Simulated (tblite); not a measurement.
**Geometry relaxation, with input and output: C₆H₄F₂ (part 1 of 2)**

- system: C₆H₄F₂, SMILES CC(F)=C=C=C=CF
- method: GFN2-xTB geometry optimisation, gas phase (tblite 0.8.0)

It belongs to a series of runs on one base structure; here: H replaced by CH3.

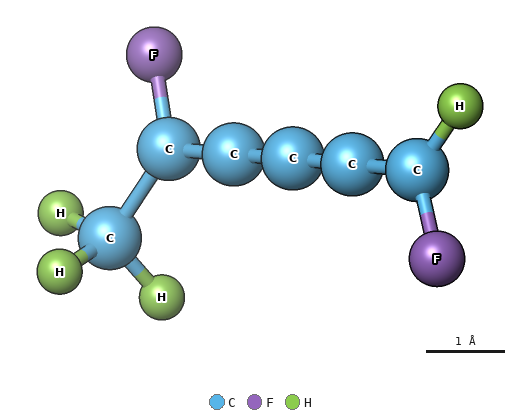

Figure 1. The input geometry (ball-and-stick view, seen at a tilt). Bond lengths as drawn: C–C 1.20 to 1.48 Å, C–F 1.34 to 1.36 Å and C–H 1.08 to 1.10 Å.

Input file:
```
{"job": {"kind": "relax", "xc": "GFN2-xTB", "basis": "xTB"}, "charge": 0, "multiplicity": 1}
C     -2.333700    -0.513700    -0.894200
C     -1.623200    -0.115100     0.340700
F     -2.338500     0.064000     1.478300
C     -0.331900     0.061100     0.417700
C      0.855700     0.211600     0.502800
C      2.039700     0.372300     0.561500
C      3.324900     0.548400     0.636000
F      4.137500     0.386900    -0.419600
H     -3.410400    -0.594700    -0.694300
H     -2.200100     0.235400    -1.674900
H     -1.992500    -1.481800    -1.261200
H      3.873700     0.824700     1.525300
```

The first line tells a small driver script what to run in tblite; the rest is the geometry in Å.

Machine: 1 CPU thread, shared host.

Command:
```bash
OMP_NUM_THREADS=1 python <driver script> task.json out
```

What the program printed:
```
step      E/eV     max force
  0    -656.52485    6.438
  1    -656.50646    8.030
  2    -656.95176    1.429
  3    -657.01635    0.758
  4    -657.06434    0.957
  5    -657.09334    0.963
  6    -657.11501    0.517
  7    -657.13345    0.512
  8    -657.14578    0.416
  9    -657.15107    0.186
 10    -657.15675    0.296
 11    -657.17952    1.185
 12    -657.08501    3.563
 13    -657.21705    1.595
 14    -657.24868    1.439
 15    -657.61380    1.062
 16    -657.73897    1.814
 17    -657.94039    2.440
 18    -658.12249    1.954
 19    -658.26513    0.920
 20    -658.32523    1.208
 21    -658.40510    1.167
 22    -658.48725    0.940
 23    -658.58724    0.590
 24    -658.62043    0.536
 25    -658.65071    0.484
 26    -658.67205    0.371
 27    -658.68875    0.345
 28    -658.69496    0.380
 29    -658.70147    0.184
 30    -658.70788    0.167
 31    -658.72270    0.201
 32    -658.72628    0.167
 33    -658.72937    0.131
 34    -658.73182    0.127
 35    -658.73609    0.163
 36    -658.73946    0.150
 37    -658.74160    0.111
 38    -658.74304    0.095
 39    -658.74467    0.099
 40    -658.74632    0.128
 41    -658.74749    0.091
 42    -658.74810    0.061
 43    -658.74853    0.059
 44    -658.74907    0.067
 45    -658.74966    0.072
 46    -658.75014    0.060
 47    -658.75052    0.063
 48    -658.75095    0.059
 49    -658.75157    0.089
 50    -658.75233    0.081
 51    -658.75302    0.069
 52    -658.75363    0.079
 53    -658.75443    0.083
 54    -658.75571    0.139
 55    -658.75731    0.154
 56    -658.75865    0.104
 57    -658.75963    0.088
 58    -658.76064    0.088
 59    -658.76174    0.118
 60    -658.76261    0.069
 61    -658.76300    0.048
 62    -658.76316    0.043
 63    -658.76330    0.052
 64    -658.76345    0.034
 65    -658.76365    0.028
 66    -658.76386    0.055
 67    -658.76424    0.086
 68    -658.76484    0.100
 69    -658.76577    0.104
 70    -658.76704    0.106
 71    -658.76843    0.108
 72    -658.76935    0.186
 73    -658.77070    0.154
 74    -658.77170    0.085
 75    -658.77242    0.054
 76    -658.77302    0.067
 77    -658.77378    0.089
 78    -658.77487    0.105
 79    -658.77654    0.094
 80    -658.77788    0.138
 81    -658.77811    0.208
 82    -658.77702    0.278
 83    -658.78011    0.083
 84    -658.78074    0.087
 85    -658.78113    0.062
 86    -658.78185    0.055
 87    -658.78210    0.050
 88    -658.78229    0.040
 89    -658.78235    0.035
 90    -658.78245    0.021
 91    -658.78252    0.023
 92    -658.78257    0.021
 93    -658.78262    0.021
 94    -658.78270    0.021
 95    -658.78279    0.023
 96    -658.78285    0.022
 97    -658.78288    0.011
 98    -658.78289    0.008
```

Trajectory as extended XYZ (Å, eV, eV/Å), 40 of the 99 frames kept, from step=0 to step=98:
```
12
Properties=species:S:1:pos:R:3:forces:R:3 step=0 energy=-656.52485
C    -2.3337   -0.5137   -0.8942   -1.0130  -0.0280   0.0820
C    -1.6232   -0.1151    0.3407   -0.9540  -0.2170  -0.0670
F    -2.3385    0.0640    1.4783   -0.5990  -0.0680  -0.0410
C    -0.3319    0.0611    0.4177   -5.3800  -0.7140  -0.4640
C     0.8557    0.2116    0.5028   -0.6670  -0.1040   0.0580
C     2.0397    0.3723    0.5615    6.3710   0.8620   0.3450
C     3.3249    0.5484    0.6360    1.2890   0.2170   0.3690
F     4.1375    0.3869   -0.4196    0.3400  -0.0360  -0.3450
H    -3.4104   -0.5947   -0.6943    0.2190   0.0200   0.0030
H    -2.2001    0.2354   -1.6749    0.1270  -0.0720  -0.0170
H    -1.9925   -1.4818   -1.2612    0.1340   0.0930   0.0020
H     3.8737    0.8247    1.5253    0.1330   0.0480   0.0750
12
Properties=species:S:1:pos:R:3:forces:R:3 step=3 energy=-657.01635
C    -2.3662   -0.5177   -0.9018   -0.3430  -0.0310  -0.0210
C    -1.6810   -0.1254    0.3395    0.1880   0.0210   0.1550
F    -2.3740    0.0614    1.4839   -0.7520  -0.0920  -0.0050
C    -0.3819    0.0536    0.4084   -0.1460  -0.0500  -0.0770
C     0.8593    0.2125    0.5043   -0.4390  -0.0360  -0.0340
C     2.0993    0.3810    0.5679    0.6690   0.1070   0.1120
C     3.3889    0.5563    0.6408    0.3690   0.0470   0.0860
F     4.1650    0.3855   -0.4395    0.5260   0.0230  -0.1590
H    -3.4178   -0.5959   -0.6949   -0.5320  -0.0870  -0.0950
H    -2.1969    0.2318   -1.6745   -0.0150  -0.0410  -0.0460
H    -1.9896   -1.4764   -1.2603   -0.0120   0.0430  -0.0170
H     3.8962    0.8326    1.5444    0.4870   0.0970   0.1010
12
Properties=species:S:1:pos:R:3:forces:R:3 step=5 energy=-657.09334
C    -2.3999   -0.5216   -0.9071    0.0590   0.1030   0.3740
C    -1.6968   -0.1285    0.3501   -0.1410  -0.0080   0.0030
F    -2.4411    0.0534    1.4843   -0.0740  -0.1290  -0.4600
C    -0.3922    0.0498    0.4013    0.6910   0.1010   0.2060
C     0.8700    0.2158    0.5045   -0.9430  -0.1060  -0.0770
C     2.1188    0.3853    0.5765    0.9530   0.1280   0.0520
C     3.4299    0.5600    0.6420   -0.1200  -0.0110   0.0410
F     4.2162    0.3870   -0.4581   -0.0690   0.1190   0.5610
H    -3.4608   -0.6029   -0.7026   -0.1220  -0.0500  -0.1740
H    -2.1981    0.2267   -1.6767   -0.1770  -0.0610   0.0390
H    -1.9908   -1.4705   -1.2608   -0.1790   0.0280   0.0140
H     3.9461    0.8447    1.5646    0.1240  -0.1130  -0.5780
12
Properties=species:S:1:pos:R:3:forces:R:3 step=8 energy=-657.14578
C    -2.4117   -0.5178   -0.8899   -0.0130  -0.0150  -0.1540
C    -1.6961   -0.1278    0.3532    0.0450   0.0060  -0.1300
F    -2.4753    0.0399    1.4515    0.0210  -0.0680  -0.0250
C    -0.3815    0.0514    0.4157   -0.1670   0.0030   0.1780
C     0.8719    0.2185    0.5031    0.3660   0.0540   0.0270
C     2.1385    0.3889    0.5820   -0.4120  -0.0550  -0.0030
C     3.4392    0.5612    0.6459   -0.0150   0.0220  -0.0030
F     4.2404    0.3955   -0.4284    0.1320  -0.0570  -0.0070
H    -3.4842   -0.6090   -0.7192    0.1360   0.0300   0.0140
H    -2.2150    0.2189   -1.6719   -0.1360   0.0150   0.0350
H    -2.0082   -1.4643   -1.2578   -0.1300  -0.0170   0.0480
H     3.9834    0.8438    1.5338    0.1730   0.0820   0.0210
12
Properties=species:S:1:pos:R:3:forces:R:3 step=10 energy=-657.15675
C    -2.4168   -0.5164   -0.8920    0.0260   0.0920  -0.1210
C    -1.6937   -0.1269    0.3472   -0.0630   0.0520  -0.0600
F    -2.4873    0.0293    1.4383    0.0720  -0.2420   0.0840
C    -0.3820    0.0529    0.4319    0.0340   0.0170   0.1250
C     0.8772    0.2204    0.5032   -0.2090  -0.0370  -0.0020
C     2.1372    0.3890    0.5847    0.1690  -0.0040   0.0290
C     3.4413    0.5636    0.6475    0.0150   0.0930  -0.0210
F     4.2565    0.3936   -0.4174    0.0310  -0.2940  -0.0150
H    -3.4864   -0.6095   -0.7239    0.0390   0.0550   0.0980
H    -2.2292    0.2180   -1.6699   -0.0690   0.1150  -0.1430
H    -2.0220   -1.4641   -1.2545   -0.0380  -0.0960  -0.0080
H     4.0064    0.8494    1.5230   -0.0060   0.2480   0.0330
12
Properties=species:S:1:pos:R:3:forces:R:3 step=13 energy=-657.21705
C    -2.4236   -0.5051   -0.9149    0.0820   0.4130   0.1760
C    -1.6892   -0.1192    0.3204   -0.0840   0.1330   0.3100
F    -2.5034   -0.0267    1.4096    0.0870  -0.8310   0.2410
C    -0.3888    0.0589    0.4949    0.5080   0.0420  -0.2110
C     0.8842    0.2241    0.5050   -1.2970  -0.1730  -0.0320
C     2.1332    0.3859    0.5942    1.5850   0.1040   0.1460
C     3.4470    0.5801    0.6500    0.0770   0.2410  -0.0680
F     4.3016    0.3546   -0.3871   -0.3300  -0.9960   0.2300
H    -3.4789   -0.6022   -0.7239   -0.3660   0.1270   0.2460
H    -2.2799    0.2303   -1.6799    0.1360   0.2670  -0.6280
H    -2.0680   -1.4742   -1.2448    0.2330  -0.0730  -0.1730
H     4.0671    0.8928    1.4947   -0.6300   0.7470  -0.2360
12
Properties=species:S:1:pos:R:3:forces:R:3 step=15 energy=-657.61380
C    -2.4020   -0.4560   -0.9701   -0.4690   0.0480   0.5830
C    -1.6704   -0.1078    0.2950    0.2800  -0.1130   0.5300
F    -2.4598   -0.2090    1.4145   -0.0960  -0.6010  -0.2690
C    -0.3852    0.0777    0.5741    0.0030  -0.0200  -0.8860
C     0.8770    0.2329    0.5227    0.8750   0.1760   0.2080
C     2.1551    0.3748    0.6203   -0.3610   0.0980   0.0800
C     3.4497    0.6239    0.6387    0.4120  -0.2520  -0.2560
F     4.3076    0.1515   -0.3355   -0.5120  -0.3990   0.8400
H    -3.4469   -0.5519   -0.6609   -0.0860   0.2150  -0.1640
H    -2.3546    0.2912   -1.7750    0.3550  -0.5540   0.2650
H    -2.1198   -1.4971   -1.2537    0.2220   0.9680  -0.2170
H     4.0506    1.0692    1.4480   -0.6230   0.4340  -0.7130
12
Properties=species:S:1:pos:R:3:forces:R:3 step=18 energy=-658.12249
C    -2.4103   -0.3839   -0.9496   -0.1260   0.0400  -0.1690
C    -1.6274   -0.1210    0.3271   -0.2570  -0.4220  -0.4530
F    -2.4004   -0.4932    1.4002    0.3750  -0.0550  -0.1730
C    -0.3453    0.1005    0.5323   -0.3460  -0.0920  -0.4220
C     0.9110    0.2565    0.5687    1.1360   0.2160   0.2570
C     2.1894    0.3870    0.6626   -1.9500   0.0790  -0.0950
C     3.4644    0.6383    0.5988   -0.0480  -0.2420   0.1900
F     4.2424   -0.1466   -0.1755    0.5010   0.0800   0.4960
H    -3.4436   -0.4632   -0.6028   -0.0480   0.1610  -0.3070
H    -2.3737    0.2960   -1.8444    0.3640  -0.3930   1.2730
H    -2.1316   -1.4023   -1.2980    0.0250   0.5910   0.1250
H     3.9264    1.3314    1.2987    0.3750   0.0360  -0.7220
12
Properties=species:S:1:pos:R:3:forces:R:3 step=20 energy=-658.32523
C    -2.4257   -0.3482   -0.9265   -0.0990  -0.1320   0.0040
C    -1.6040   -0.1467    0.3156   -0.4990  -0.4840  -0.1540
F    -2.3658   -0.6502    1.3487    0.5890   0.2010   0.1060
C    -0.3321    0.1093    0.5063   -0.2470  -0.0710  -0.2390
C     0.9253    0.2732    0.6012   -1.2060  -0.0480   0.0400
C     2.1706    0.4104    0.6838    0.6400   0.2650  -0.1000
C     3.4540    0.6323    0.5948    0.1670  -0.3140   0.1530
F     4.2547   -0.2816   -0.0273   -0.0030   0.6120   0.5980
H    -3.4600   -0.4141   -0.6084   -0.2030   0.1170   0.0110
H    -2.3784    0.2787   -1.8013    0.4560   0.7910   0.2450
H    -2.1562   -1.3219   -1.3098    0.1180  -0.5700  -0.0240
H     3.9188    1.4582    1.1409    0.2860  -0.3650  -0.6390
12
Properties=species:S:1:pos:R:3:forces:R:3 step=23 energy=-658.58724
C    -2.4559   -0.3672   -0.9274    0.0370  -0.0990  -0.2250
C    -1.6320   -0.2170    0.2850    0.0720   0.0270   0.4710
F    -2.2872   -0.6923    1.3742   -0.1200  -0.1300   0.3480
C    -0.3731    0.1017    0.4265    0.4710   0.1810  -0.0780
C     0.8680    0.2868    0.6271    0.0030  -0.0140  -0.1370
C     2.1292    0.4475    0.6705    0.1610  -0.1410  -0.1050
C     3.4269    0.5987    0.6279    0.3250   0.4890   0.0530
F     4.3006   -0.2926    0.1015   -0.3730  -0.0430   0.2650
H    -3.4996   -0.3796   -0.6285   -0.0720  -0.0640  -0.1460
H    -2.2922    0.3637   -1.7058    0.1380   0.2810   0.0430
H    -2.1498   -1.3348   -1.3197   -0.3670  -0.2260  -0.3020
H     3.9663    1.4844    0.9867   -0.2760  -0.2620  -0.1860
12
Properties=species:S:1:pos:R:3:forces:R:3 step=25 energy=-658.65071
C    -2.4547   -0.3647   -0.9307    0.1510   0.0130   0.1210
C    -1.6235   -0.2448    0.2983    0.0240  -0.0410   0.0720
F    -2.2325   -0.7561    1.4032   -0.0440   0.0560   0.0050
C    -0.3665    0.1103    0.3814   -0.0890   0.0020   0.1390
C     0.8598    0.2954    0.6375    0.2960   0.0300  -0.1420
C     2.1207    0.4554    0.6648    0.0130  -0.0800  -0.0540
C     3.4161    0.6070    0.6318    0.1580   0.1060  -0.1390
F     4.2701   -0.3482    0.1908   -0.2410   0.1390   0.2320
H    -3.5044   -0.3530   -0.6325    0.1110  -0.0880  -0.2390
H    -2.2507    0.4075   -1.6744    0.0070  -0.0720   0.2430
H    -2.1647   -1.3328   -1.3482   -0.4260   0.0170  -0.2290
H     3.9315    1.5235    0.8961    0.0410  -0.0820  -0.0100
12
Properties=species:S:1:pos:R:3:forces:R:3 step=28 energy=-658.69496
C    -2.4484   -0.3673   -0.9219   -0.0390  -0.0050  -0.0100
C    -1.6136   -0.2703    0.3093   -0.0060  -0.1860  -0.1130
F    -2.2214   -0.7989    1.4037   -0.0350   0.1060   0.0860
C    -0.3635    0.1167    0.3926   -0.0590  -0.1250   0.1360
C     0.8701    0.3049    0.6247   -0.0050   0.0360  -0.1200
C     2.1297    0.4586    0.6564   -0.0070   0.1680  -0.0310
C     3.4239    0.6287    0.6265   -0.3160  -0.1190  -0.0870
F     4.2561   -0.3674    0.2969    0.2540  -0.2810  -0.0300
H    -3.5066   -0.3480   -0.6694    0.0150   0.0520   0.1150
H    -2.2367    0.4357   -1.6238    0.1130  -0.0850   0.0250
H    -2.2422   -1.3344   -1.3884   -0.0230   0.1090  -0.1180
H     3.9539    1.5411    0.8115    0.1080   0.3300   0.1470
12
Properties=species:S:1:pos:R:3:forces:R:3 step=30 energy=-658.70788
C    -2.4512   -0.3678   -0.9212   -0.0360  -0.0380  -0.0340
C    -1.6146   -0.2868    0.3059    0.1000  -0.1120   0.0370
F    -2.2209   -0.8056    1.4049   -0.0950   0.0680   0.0910
C    -0.3678    0.1109    0.4024    0.1000  -0.0940   0.0720
C     0.8695    0.3087    0.6169   -0.0620  -0.0010  -0.1310
C     2.1299    0.4682    0.6538   -0.0590   0.1100  -0.0630
C     3.4251    0.6300    0.6216    0.0240   0.0620  -0.0340
F     4.2643   -0.3807    0.3217    0.0240  -0.0310   0.0260
H    -3.5081   -0.3429   -0.6704   -0.0330   0.0750   0.1460
H    -2.2286    0.4382   -1.6119    0.1050  -0.0080  -0.0460
H    -2.2596   -1.3282   -1.4023    0.0200   0.0300  -0.1270
H     3.9631    1.5552    0.7967   -0.0900  -0.0600   0.0630
12
Properties=species:S:1:pos:R:3:forces:R:3 step=33 energy=-658.72937
C    -2.4479   -0.3803   -0.9186    0.0450   0.0000   0.0110
C    -1.6085   -0.3285    0.3153   -0.0560   0.0280   0.0100
F    -2.2378   -0.7680    1.4364   -0.0940  -0.0330  -0.0470
C    -0.3670    0.0812    0.4199   -0.0020  -0.0900  -0.0510
C     0.8709    0.3107    0.5727    0.0250  -0.0610  -0.0510
C     2.1262    0.4952    0.6297   -0.0150  -0.0060  -0.1130
C     3.4232    0.6380    0.6045   -0.0030   0.0150   0.0830
F     4.2621   -0.3839    0.3384   -0.0430   0.0220   0.0250
H    -3.5045   -0.3328   -0.6561    0.0900   0.0860   0.0410
H    -2.1863    0.4329   -1.5918   -0.0340   0.0140   0.0390
H    -2.2833   -1.3187   -1.4516    0.0380  -0.0250   0.0620
H     3.9542    1.5537    0.8193    0.0480   0.0510  -0.0100
12
Properties=species:S:1:pos:R:3:forces:R:3 step=35 energy=-658.73609
C    -2.4416   -0.3855   -0.9158    0.0020   0.0800   0.0280
C    -1.6073   -0.3404    0.3239   -0.1220  -0.0210  -0.0760
F    -2.2584   -0.7642    1.4399    0.0300  -0.0020  -0.0790
C    -0.3627    0.0606    0.4204   -0.1100  -0.1110   0.0160
C     0.8744    0.3041    0.5496   -0.0780  -0.0830  -0.0310
C     2.1247    0.5047    0.6070    0.1430   0.0440  -0.0640
C     3.4221    0.6459    0.6089   -0.0380  -0.0300   0.0230
F     4.2553   -0.3829    0.3566    0.0160  -0.0170   0.0250
H    -3.4957   -0.3175   -0.6477    0.0690   0.0260   0.0150
H    -2.1757    0.4347   -1.5781   -0.0050   0.0140   0.0040
H    -2.2919   -1.3181   -1.4644    0.0450  -0.0030   0.1310
H     3.9581    1.5578    0.8177    0.0470   0.1030   0.0080
12
Properties=species:S:1:pos:R:3:forces:R:3 step=38 energy=-658.74304
C    -2.4375   -0.3814   -0.9143   -0.0340   0.0550  -0.0100
C    -1.6130   -0.3491    0.3250    0.0270  -0.0050   0.0050
F    -2.2779   -0.7707    1.4308    0.0360  -0.0110   0.0070
C    -0.3626    0.0308    0.4228    0.0450  -0.0380   0.0460
C     0.8752    0.2880    0.5274    0.0270  -0.0640  -0.0320
C     2.1240    0.5160    0.5795   -0.0200   0.0160   0.0100
C     3.4218    0.6535    0.6188    0.0340   0.0250  -0.0620
F     4.2523   -0.3839    0.3777   -0.0070   0.0510   0.0510
H    -3.4837   -0.2965   -0.6343   -0.0850  -0.0290  -0.0300
H    -2.1720    0.4404   -1.5712    0.0530   0.0310  -0.0640
H    -2.2916   -1.3180   -1.4562   -0.0120   0.0220   0.0750
H     3.9660    1.5702    0.8120   -0.0640  -0.0540   0.0040
12
Properties=species:S:1:pos:R:3:forces:R:3 step=40 energy=-658.74632
C    -2.4393   -0.3716   -0.9131   -0.0100  -0.0140  -0.0210
C    -1.6133   -0.3542    0.3240    0.0430   0.0510   0.0550
F    -2.2797   -0.7788    1.4255   -0.0150  -0.0300   0.0650
C    -0.3603    0.0138    0.4286    0.1030   0.0050  -0.0050
C     0.8782    0.2745    0.5158    0.0870  -0.0380  -0.0270
C     2.1243    0.5234    0.5695   -0.1220  -0.0330   0.0180
C     3.4219    0.6580    0.6163    0.0130   0.0290  -0.0400
F     4.2514   -0.3845    0.3959    0.0070   0.0550   0.0260
H    -3.4861   -0.2897   -0.6324   -0.0530   0.0160  -0.0420
H    -2.1656    0.4456   -1.5738    0.0200   0.0020  -0.0240
H    -2.2936   -1.3136   -1.4439   -0.0320   0.0070  -0.0090
H     3.9634    1.5765    0.8058   -0.0410  -0.0510   0.0050
12
Properties=species:S:1:pos:R:3:forces:R:3 step=43 energy=-658.74853
C    -2.4389   -0.3671   -0.9105    0.0050  -0.0020   0.0150
C    -1.6114   -0.3592    0.3300   -0.0360   0.0220   0.0000
F    -2.2837   -0.7820    1.4302    0.0260   0.0030   0.0190
C    -0.3542   -0.0043    0.4319   -0.0370  -0.0150  -0.0160
C     0.8838    0.2595    0.4977   -0.0240  -0.0380  -0.0060
C     2.1226    0.5299    0.5581    0.0280  -0.0240   0.0100
C     3.4197    0.6643    0.6103   -0.0270  -0.0020   0.0030
F     4.2494   -0.3809    0.4173    0.0520  -0.0050  -0.0140
H    -3.4887   -0.2802   -0.6353    0.0230   0.0440  -0.0310
H    -2.1531    0.4485   -1.5706   -0.0100  -0.0290   0.0160
H    -2.3026   -1.3091   -1.4432   -0.0090  -0.0050  -0.0090
H     3.9583    1.5799    0.8020    0.0110   0.0520   0.0140
12
Properties=species:S:1:pos:R:3:forces:R:3 step=45 energy=-658.74966
C    -2.4386   -0.3667   -0.9085   -0.0050   0.0170   0.0190
C    -1.6148   -0.3573    0.3350   -0.0100  -0.0360  -0.0300
F    -2.2840   -0.7799    1.4375    0.0270   0.0280  -0.0180
C    -0.3533   -0.0150    0.4290   -0.0620  -0.0160   0.0030
C     0.8853    0.2466    0.4879   -0.0310  -0.0150   0.0120
C     2.1210    0.5289    0.5536    0.0650  -0.0310  -0.0040
C     3.4176    0.6672    0.6078   -0.0040   0.0010   0.0260
F     4.2537   -0.3745    0.4215    0.0340  -0.0140  -0.0230
H    -3.4886   -0.2705   -0.6401    0.0010   0.0260  -0.0150
H    -2.1467    0.4462   -1.5685    0.0030  -0.0090   0.0050
H    -2.3052   -1.3084   -1.4431   -0.0090  -0.0070   0.0220
H     3.9548    1.5826    0.8059   -0.0100   0.0560   0.0040
12
Properties=species:S:1:pos:R:3:forces:R:3 step=48 energy=-658.75095
C    -2.4416   -0.3642   -0.9072   -0.0060  -0.0080  -0.0200
C    -1.6200   -0.3533    0.3354    0.0480  -0.0310  -0.0040
F    -2.2803   -0.7742    1.4424   -0.0330   0.0140  -0.0080
C    -0.3555   -0.0212    0.4245    0.0580   0.0070   0.0020
C     0.8853    0.2329    0.4869    0.0380   0.0250   0.0200
C     2.1222    0.5181    0.5550   -0.0310  -0.0480  -0.0130
C     3.4180    0.6678    0.6087    0.0190  -0.0050   0.0250
F     4.2653   -0.3648    0.4114   -0.0050   0.0280  -0.0080
H    -3.4925   -0.2613   -0.6483   -0.0170   0.0090   0.0080
H    -2.1445    0.4417   -1.5724    0.0190   0.0140  -0.0020
H    -2.3038   -1.3100   -1.4339   -0.0420  -0.0060   0.0120
H     3.9484    1.5876    0.8156   -0.0480   0.0000  -0.0120
```

Time and hardware: the GFN2-xTB geometry optimisation behind this (12 atoms in its input) took 0.46 s (wall time) on one thread of Intel Xeon Platinum 8581C, with a peak memory of 0.18 GiB. The machine was shared with other jobs.
